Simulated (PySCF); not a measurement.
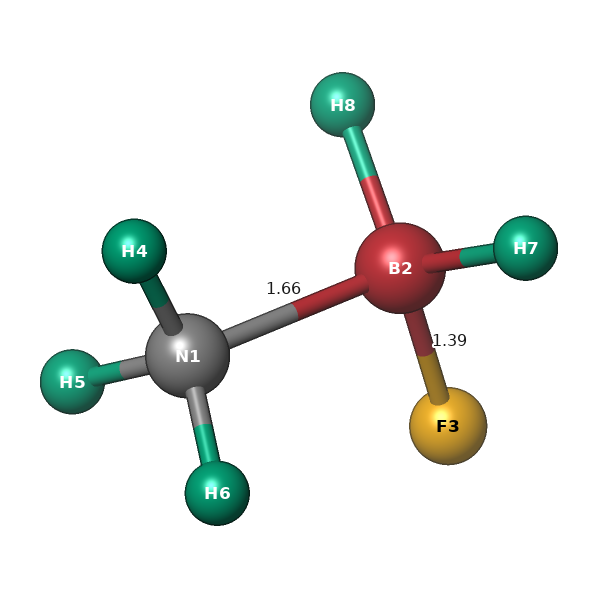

The numbers beside the sticks are distances in Å. Sticks don't show bond order. The geometry was computed by an optimisation with PBE0-D3(BJ)/def2-SVP. No frequency run is at hand to confirm it as a minimum.

Which of the marked bonds are single, double, triple or aromatic?

Answer. N1–B2 single; B2–F3 single. This is one Lewis structure.

Write the SMILES.

Answer. [NH3+][BH2-]F

Cost: the PBE0-D3(BJ)/def2-SVP geometry optimisation behind this (8 atoms in its input) took 13 s on one thread of Arm Neoverse V1, with a peak memory of 0.36 GiB. The host was shared, so the time is rough.
